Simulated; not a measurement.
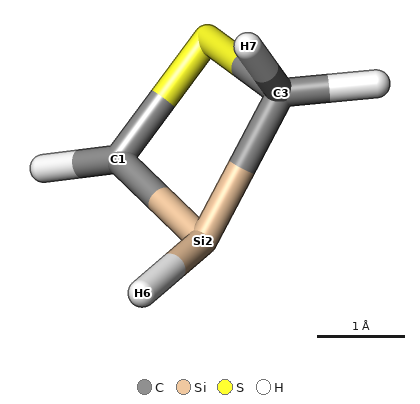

Figure 1. The structure as given in the input (stick view, seen at a tilt; atoms are numbered from 1 in the order of the input).

## Geometry relaxation, with input and output: C₂H₄SSi

System: C₂H₄SSi, SMILES C1=[SiH]CS1.
Method: RHF/def2-SVP.

Figures and captions count atoms from 1; the log counts them from 0 in places.

### Input file
```yaml
crystal:
  periodic: [false, false, false]
  atoms:
    - { symbol: C, position_ang: [-0.760107, 0.733571, -0.900696] }
    - { symbol: Si, position_ang: [-0.317343, 0.767479, 0.844977] }
    - { symbol: C, position_ang: [0.432783, -0.979594, 0.399928] }
    - { symbol: S, position_ang: [-0.458336, -0.955241, -1.204361] }
    - { symbol: H, position_ang: [-1.243028, 1.354789, -1.6726] }
    - { symbol: H, position_ang: [0.607749, 1.86483, 1.32738] }
    - { symbol: H, position_ang: [1.522237, -0.896174, 0.213257] }
    - { symbol: H, position_ang: [0.216044, -1.889659, 0.992105] }
basis:
  gaussian: { orbitals: def2-SVP }
hamiltonian:
  xc: hf
output:
  forces: true
relax:
  f_tol: 0.003
  max_steps: 120
```

Command:
```bash
dft run input.yaml --threads 1 --pin off --max-ram 2560MiB --backend cpu --events-out ev --progress --plain --runs-dir out
```

### Output
```
The last accepted step is kept in [file] (removed where the run ends without a failure and the disk answers)
Engine: dft, aarch64-unknown-linux-gnu
Functional definition: HF
  exchange = exact_x
  correlation = 0
894 factors; integrals over basis functions are off by at most 4.1e-4 eV
mean field evaluation 1: about -20791.5644 eV, gradient 2.1e1 eV
mean field evaluation 2: about -20791.6151 eV, gradient 2.1e1 eV
mean field evaluation 4: about -20793.2522 eV, gradient 3.8e0 eV
mean field evaluation 8: about -20793.3303 eV, gradient 2.9e-1 eV
mean field -20793.33146805 eV, -764.1408372245 hartree, gradient 1.9e-5 eV, S^2 0.000000; 0 other end points of the search recorded, 0 dependent functions left out
the calculation of the forces begins
reference -20793.33146805 eV, -764.1408372245 hartree; 23, 23 occupied and 61, 61 virtual orbitals, 894 factors
relax step   1: F+E_penalty+E_count = -20793.33146805 eV  Δ(F+E_penalty+E_count) = +0.000e0 eV  max|allowed force component| = 6.331e-1 eV/Å  Δτ_max = 0.0000 Å  (39 SCF iters, accepted)
these checks for a lower state are left out or cut short: starts, cluster_reference, orbital_swaps, neighbouring_geometries, increment
894 factors; integrals over basis functions are off by at most 3.9e-4 eV
mean field evaluation 16: about -20793.3809 eV, gradient 2.3e-1 eV
mean field -20793.38105744 eV, -764.1426596009 hartree, gradient 2.3e-5 eV, S^2 0.000000; 0 other end points of the search recorded, 0 dependent functions left out
[... from here on the field's lines of each further geometry are left out, up to the last ...]
relax step   2: F+E_penalty+E_count = -20793.38105744 eV  Δ(F+E_penalty+E_count) = -4.959e-2 eV  max|allowed force component| = 5.475e-1 eV/Å  Δτ_max = 0.0386 Å  (39 SCF iters, accepted)
relax step   3: F+E_penalty+E_count = -20793.40112229 eV  Δ(F+E_penalty+E_count) = -2.006e-2 eV  max|allowed force component| = 3.864e-1 eV/Å  Δτ_max = 0.0564 Å  (39 SCF iters, accepted)
relax step   4: F+E_penalty+E_count = -20793.43251786 eV  Δ(F+E_penalty+E_count) = -3.140e-2 eV  max|allowed force component| = 5.909e-1 eV/Å  Δτ_max = 0.0741 Å  (39 SCF iters, accepted)
relax step   5: F+E_penalty+E_count = -20793.48084049 eV  Δ(F+E_penalty+E_count) = -4.832e-2 eV  max|allowed force component| = 8.924e-1 eV/Å  Δτ_max = 0.1922 Å  (37 SCF iters, accepted)
relax step   6: F+E_penalty+E_count = -20793.36530624 eV  Δ(F+E_penalty+E_count) = +1.155e-1 eV  max|allowed force component| = 1.775e0 eV/Å  Δτ_max = 0.2000 Å  (36 SCF iters, rejected (line search))
relax step   7: F+E_penalty+E_count = -20793.54291462 eV  Δ(F+E_penalty+E_count) = -6.207e-2 eV  max|allowed force component| = 3.509e-1 eV/Å  Δτ_max = 0.0663 Å  (38 SCF iters, accepted)
relax step   8: F+E_penalty+E_count = -20793.54483903 eV  Δ(F+E_penalty+E_count) = -1.924e-3 eV  max|allowed force component| = 3.853e-1 eV/Å  Δτ_max = 0.0811 Å  (36 SCF iters, accepted)
relax step   9: F+E_penalty+E_count = -20793.55702753 eV  Δ(F+E_penalty+E_count) = -1.219e-2 eV  max|allowed force component| = 8.072e-2 eV/Å  Δτ_max = 0.0254 Å  (36 SCF iters, accepted)
relax step  10: F+E_penalty+E_count = -20793.55653629 eV  Δ(F+E_penalty+E_count) = +4.912e-4 eV  max|allowed force component| = 7.771e-2 eV/Å  Δτ_max = 0.0175 Å  (37 SCF iters, rejected (line search))
relax step  11: F+E_penalty+E_count = -20793.55745191 eV  Δ(F+E_penalty+E_count) = -4.244e-4 eV  max|allowed force component| = 1.032e-2 eV/Å  Δτ_max = 0.0042 Å  (29 SCF iters, accepted)
relax step  12: F+E_penalty+E_count = -20793.55746149 eV  Δ(F+E_penalty+E_count) = -9.583e-6 eV  max|allowed force component| = 3.401e-3 eV/Å  Δτ_max = 0.0017 Å  (24 SCF iters, accepted)
the calculation of the forces begins
reference -20793.55746171 eV, -764.1491423384 hartree; 23, 23 occupied and 61, 61 virtual orbitals, 894 factors
relax step  13: F+E_penalty+E_count = -20793.55746171 eV  Δ(F+E_penalty+E_count) = -2.229e-7 eV  max|allowed force component| = 9.371e-4 eV/Å  Δτ_max = 0.0002 Å  (24 SCF iters, accepted)
894 factors; integrals over basis functions are off by at most 4.1e-4 eV
mean field evaluation 96: about -20793.4960 eV, gradient 3.8e0 eV
```

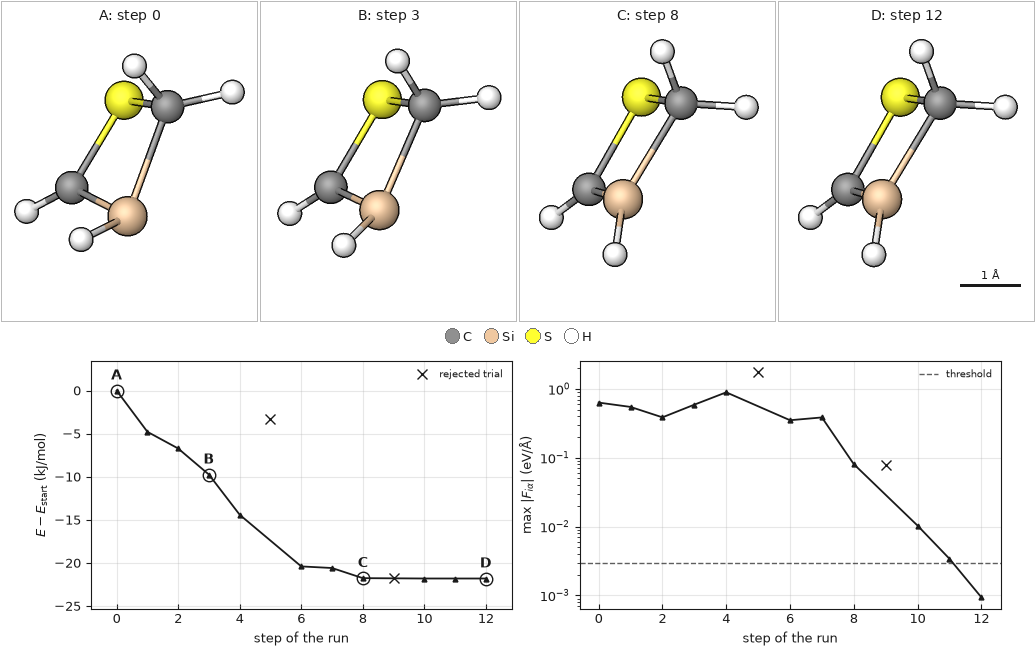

Figure 2. Frames of the relaxation (ball-and-stick view, seen at a tilt) above the curves, on which the letters mark them (the first geometry is step 0 here and step 1 in the log).

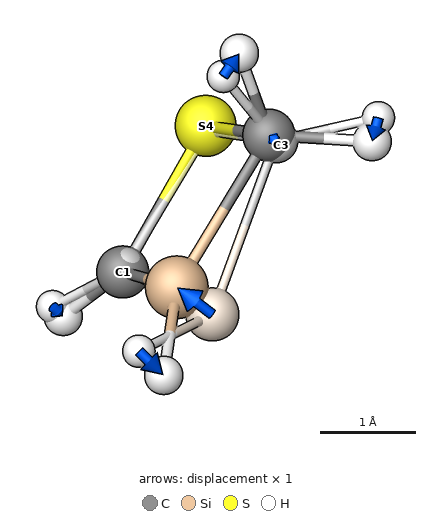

Figure 3. Start (faint) and end (solid) with the displacements as blue arrows, at true length (ball-and-stick view, seen at a tilt). The two geometries are laid on each other by the best rigid fit. After 12 geometry steps the energy has fallen by 21.8 kJ/mol. The largest force component goes from 0.63 to 0.00094 eV/Å. The line search rejected the trial steps at points 5, 9 (counted from 0) and went back. The atom that moves furthest after the best rigid fit is Si2 (0.48 Å). By element the largest moves are Si 0.48 Å, H 0.37 Å, C 0.10 Å, S 0.05 Å. Distances before and after: C1–Si2 1.801 → 1.700 Å, Si2–C3 1.953 → 1.886 Å, C1–S4 1.742 → 1.804 Å, Si2–H6 1.514 → 1.468 Å. Among the angles that change: C1–Si2–H6 118.2° → 138.6°, C3–Si2–H6 119.1° → 132.6°, C1–Si2–C3 81.8° → 88.8°. (Atoms are counted from 1 in the order of the input.)

```
mean field -20793.55746171 eV, -764.1491423384 hartree, gradient 2.4e-5 eV, S^2 0.000000; 1 other end points of the search recorded, 0 dependent functions left out
the calculation of the forces begins
reference -20793.55746171 eV, -764.1491423384 hartree; 23, 23 occupied and 61, 61 virtual orbitals, 894 factors
Total energy: -20793.55746171 eV, -764.1491423384 hartree
Atom 0 at    -0.796909     0.755832    -0.917763 Å, force     0.000937     0.000471    -0.000067 eV/Å
Atom 1 at     0.054776     0.856249     0.550074 Å, force    -0.000492     0.000460    -0.000271 eV/Å
Atom 2 at     0.524953    -0.959605     0.357136 Å, force    -0.000031    -0.000677     0.000099 eV/Å
Atom 3 at    -0.423177    -0.981432    -1.228879 Å, force    -0.000179     0.000251     0.000144 eV/Å
Atom 4 at    -1.397094     1.328953    -1.607446 Å, force    -0.000198    -0.000432     0.000451 eV/Å
Atom 5 at     0.354358     1.854926     1.582948 Å, force    -0.000163    -0.000143    -0.000235 eV/Å
Atom 6 at     1.576424    -1.190148     0.189379 Å, force     0.000042    -0.000005    -0.000046 eV/Å
Atom 7 at     0.106668    -1.664774     1.074540 Å, force     0.000083     0.000075    -0.000074 eV/Å
Dipole moment:     0.208296     0.200330     0.453142 e Å
```

### Trajectory as extended XYZ (Å, eV, eV/Å), 13 frames, from step=1 to step=13
```
8
Properties=species:S:1:pos:R:3:forces:R:3 step=1 energy=-20793.33147
C    -0.7601    0.7336   -0.9007   -0.2006   0.0150  -0.0560
Si   -0.3173    0.7675    0.8450    0.2862   0.2013  -0.6272
C     0.4328   -0.9796    0.3999    0.4340  -0.2782   0.1463
S    -0.4583   -0.9552   -1.2044    0.0577   0.4204   0.3418
H    -1.2430    1.3548   -1.6726    0.3142  -0.3628   0.5446
H     0.6077    1.8648    1.3274   -0.3680  -0.4218  -0.0993
H     1.5222   -0.8962    0.2133   -0.6331  -0.1581   0.0992
H     0.2160   -1.8897    0.9921    0.1096   0.5843  -0.3494
8
Properties=species:S:1:pos:R:3:forces:R:3 step=2 energy=-20793.38106
C    -0.7715    0.7337   -0.9009    0.1056  -0.0117   0.3150
Si   -0.2995    0.7733    0.8225    0.1466  -0.0455  -0.5475
C     0.4468   -0.9723    0.3988    0.0768   0.0643   0.0078
S    -0.4370   -0.9422   -1.2040   -0.0516   0.0331   0.0793
H    -1.2566    1.3466   -1.6553    0.0429  -0.0721   0.1381
H     0.5911    1.8520    1.3315   -0.1540  -0.0863   0.0367
H     1.5254   -0.9345    0.2157   -0.1711  -0.0092   0.0588
H     0.2014   -1.8565    0.9915    0.0048   0.1274  -0.0882
8
Properties=species:S:1:pos:R:3:forces:R:3 step=3 energy=-20793.40112
C    -0.7371    0.7362   -0.9090   -0.3864   0.1604   0.2648
Si   -0.2605    0.7745    0.7840    0.2471   0.0815  -0.2764
C     0.4573   -0.9678    0.3881   -0.1394   0.0182   0.0922
S    -0.4542   -0.9496   -1.1959    0.1402  -0.2729  -0.1431
H    -1.2703    1.3338   -1.6311    0.0397   0.1271  -0.1491
H     0.5485    1.8631    1.3667   -0.0190   0.0188   0.1358
H     1.5271   -0.9651    0.2020    0.1366   0.0092  -0.0156
H     0.1892   -1.8250    0.9954   -0.0187  -0.1423   0.0914
8
Properties=species:S:1:pos:R:3:forces:R:3 step=4 energy=-20793.43252
C    -0.7591    0.7275   -0.9030   -0.2484   0.5251   0.1737
Si   -0.2020    0.7834    0.7394    0.2132   0.1466  -0.1030
C     0.4675   -0.9691    0.3801   -0.1343   0.0770   0.1066
S    -0.4367   -0.9506   -1.2072    0.0581  -0.5909  -0.2202
H    -1.2904    1.3313   -1.6164   -0.0758   0.1408  -0.2004
H     0.5213    1.8859    1.4016   -0.0749  -0.0559   0.1199
H     1.5350   -1.0042    0.2092    0.3030  -0.0192  -0.0551
H     0.1644   -1.8042    0.9964   -0.0410  -0.2235   0.1786
8
Properties=species:S:1:pos:R:3:forces:R:3 step=5 energy=-20793.48084
C    -0.7897    0.7227   -0.9117   -0.0526   0.8335   0.2866
Si   -0.0525    0.8163    0.6232    0.3682   0.7591   0.5521
C     0.4980   -0.9770    0.3608   -0.0823   0.1198   0.2471
S    -0.4293   -0.9658   -1.2171    0.0262  -0.8924  -0.4448
H    -1.3429    1.3301   -1.6028   -0.1582   0.0521  -0.2156
H     0.4331    1.9373    1.5260   -0.3269  -0.7625  -0.4604
H     1.5620   -1.1094    0.2011    0.2006  -0.0858  -0.0809
H     0.1213   -1.7541    1.0205    0.0250  -0.0238   0.1158
8
Properties=species:S:1:pos:R:3:forces:R:3 step=6 energy=-20793.36531 accepted=F
C    -0.8202    0.7909   -0.8895   -0.3540  -1.1550  -1.6536
Si    0.1007    0.8438    0.4975    0.0157   0.6873   0.8110
C     0.5224   -0.9266    0.3808    1.0204  -1.7754  -0.4335
S    -0.3471   -1.0235   -1.2472   -0.7367   1.5119   0.3007
H    -1.4379    1.3588   -1.5768    0.1528  -0.1833   0.1368
H     0.3353    1.7984    1.5498    0.1608   0.4269   0.4836
H     1.5750   -1.2082    0.1955   -0.4302   0.1814   0.4276
H     0.0719   -1.6334    1.0897    0.1712   0.3063  -0.0725
8
Properties=species:S:1:pos:R:3:forces:R:3 step=7 energy=-20793.54292
C    -0.8034    0.7588   -0.9161    0.2280  -0.1640   0.2345
Si   -0.0165    0.8354    0.5994   -0.0226  -0.0652  -0.3509
C     0.5097   -0.9683    0.3704    0.0479   0.0443   0.0138
S    -0.4159   -0.9835   -1.2230   -0.1789   0.1439  -0.0771
H    -1.3751    1.3449   -1.6214    0.0105  -0.0666   0.0338
H     0.4062    1.8780    1.5385   -0.0452   0.0004   0.1035
H     1.5730   -1.1435    0.1944   -0.0702   0.0277   0.0612
H     0.1220   -1.7218    1.0577    0.0305   0.0795  -0.0189
8
Properties=species:S:1:pos:R:3:forces:R:3 step=8 energy=-20793.54484
C    -0.7984    0.7577   -0.9172   -0.0013  -0.0371  -0.0427
Si    0.0485    0.8435    0.5516    0.0052   0.1612   0.0840
C     0.5258   -0.9657    0.3618   -0.1489   0.0580  -0.2331
S    -0.4362   -0.9758   -1.2446    0.2681  -0.1394   0.3853
H    -1.3931    1.3237   -1.6134   -0.0552   0.1186  -0.0180
H     0.3679    1.8417    1.5824   -0.0247  -0.0227  -0.0319
H     1.5880   -1.1633    0.1907   -0.2129  -0.1402   0.0427
H     0.0974   -1.6618    1.0888    0.1697   0.0017  -0.1864
8
Properties=species:S:1:pos:R:3:forces:R:3 step=9 energy=-20793.55703
C    -0.7962    0.7533   -0.9184   -0.0490   0.0339  -0.0634
Si    0.0526    0.8579    0.5496    0.0425  -0.0807   0.0269
C     0.5234   -0.9600    0.3555   -0.0053   0.0630   0.0203
S    -0.4241   -0.9846   -1.2303    0.0051   0.0448   0.0317
H    -1.3956    1.3291   -1.6069    0.0016  -0.0143  -0.0035
H     0.3575    1.8520    1.5855   -0.0113   0.0102  -0.0126
H     1.5756   -1.1854    0.1897    0.0220  -0.0246  -0.0081
H     0.1067   -1.6623    1.0754   -0.0057  -0.0322   0.0087
8
Properties=species:S:1:pos:R:3:forces:R:3 step=10 energy=-20793.55654 accepted=F
C    -0.7999    0.7551   -0.9175    0.0525   0.0012   0.0503
Si    0.0648    0.8589    0.5444   -0.0777   0.0312  -0.0113
C     0.5249   -0.9580    0.3576    0.0564  -0.0442  -0.0402
S    -0.4103   -0.9772   -1.2370   -0.0302  -0.0086   0.0302
H    -1.4111    1.3243   -1.6004    0.0125   0.0090  -0.0129
H     0.3583    1.8551    1.5825   -0.0103  -0.0116  -0.0089
H     1.5765   -1.1952    0.2006    0.0045  -0.0090  -0.0112
H     0.0969   -1.6632    1.0698   -0.0078   0.0320   0.0040
8
Properties=species:S:1:pos:R:3:forces:R:3 step=11 energy=-20793.55745
C    -0.7971    0.7559   -0.9182    0.0027   0.0022   0.0055
Si    0.0544    0.8563    0.5498    0.0007  -0.0062  -0.0023
C     0.5249   -0.9593    0.3573   -0.0008  -0.0001  -0.0014
S    -0.4232   -0.9813   -1.2287   -0.0004  -0.0059  -0.0040
H    -1.3972    1.3289   -1.6079   -0.0014   0.0007  -0.0016
H     0.3551    1.8534    1.5832   -0.0004   0.0103   0.0051
H     1.5764   -1.1895    0.1897    0.0001  -0.0006  -0.0008
H     0.1068   -1.6644    1.0748   -0.0005  -0.0004  -0.0005
8
Properties=species:S:1:pos:R:3:forces:R:3 step=12 energy=-20793.55746
C    -0.7967    0.7559   -0.9178   -0.0016  -0.0006  -0.0016
Si    0.0547    0.8562    0.5500    0.0018   0.0009   0.0034
C     0.5249   -0.9596    0.3571    0.0008   0.0003   0.0008
S    -0.4232   -0.9814   -1.2288   -0.0009  -0.0003  -0.0018
H    -1.3972    1.3290   -1.6073    0.0001  -0.0001  -0.0006
H     0.3543    1.8549    1.5829    0.0000   0.0000  -0.0001
H     1.5764   -1.1901    0.1894   -0.0002  -0.0003   0.0001
H     0.1067   -1.6648    1.0746    0.0001   0.0000  -0.0001
8
Properties=species:S:1:pos:R:3:forces:R:3 step=13 energy=-20793.55746
C    -0.7969    0.7558   -0.9178    0.0009   0.0005  -0.0001
Si    0.0548    0.8562    0.5501   -0.0005   0.0005  -0.0003
C     0.5250   -0.9596    0.3571    0.0000  -0.0007   0.0001
S    -0.4232   -0.9814   -1.2289   -0.0002   0.0003   0.0001
H    -1.3971    1.3290   -1.6074   -0.0002  -0.0004   0.0005
H     0.3544    1.8549    1.5829   -0.0002  -0.0001  -0.0002
H     1.5764   -1.1901    0.1894    0.0000   0.0000   0.0000
H     0.1067   -1.6648    1.0745    0.0001   0.0001  -0.0001
```

### Summary

| quantity | value |
| --- | --- |
| outcome | converged |
| total energy | −20793.5575 eV |
| mean-field energy | −20793.5575 eV |
| largest force (length of the vector) at the end | 0.001 eV/Å |
| hardware | 1 thread of Arm Neoverse V1, 24 GiB of memory available, shared host |
| wall time | 21 s |
| peak memory | 0.15 GiB |
